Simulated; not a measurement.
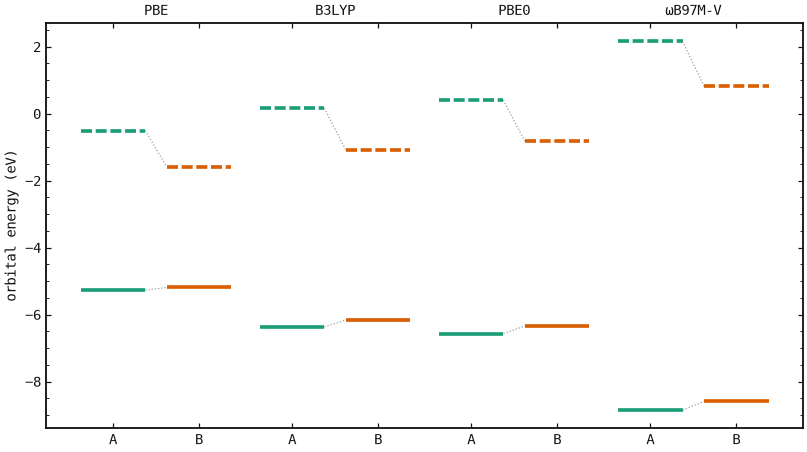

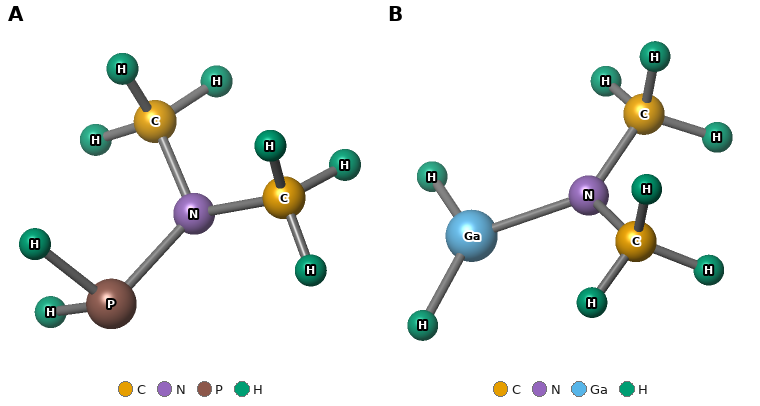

One change: A, C₂H₈NP (SMILES CN(C)P), becomes B, C₂H₈GaN (SMILES C[N](C)[GaH2]). PH₂ on N is replaced by GaH₂. HOMO (solid) and LUMO (dashed) computed in def2-TZVPP at PBE0-D4/def2-TZVP geometries, both minima by their frequencies, gas phase. Empty levels above zero depend strongly on the basis.

Q: What does the change do to HOMO and LUMO?

A: PBE: the HOMO rises by 0.08 eV, the LUMO falls by 1.08 eV, and the separation goes from 4.77 to 3.61 eV. B3LYP: the HOMO rises by 0.20 eV, the LUMO falls by 1.25 eV, and the separation goes from 6.53 to 5.08 eV. PBE0: the HOMO rises by 0.23 eV, the LUMO falls by 1.24 eV, and the separation goes from 6.98 to 5.51 eV. ωB97M-V: the HOMO rises by 0.25 eV, the LUMO falls by 1.34 eV, and the separation goes from 11.01 to 9.42 eV.

Q: Do the functionals agree on the effect?

A: They agree on the direction for both levels; the HOMO shift lies between 0.08 and 0.25 eV and the LUMO shift between −1.34 and −1.08 eV, while the separations themselves differ by up to 6.2 eV between functionals.
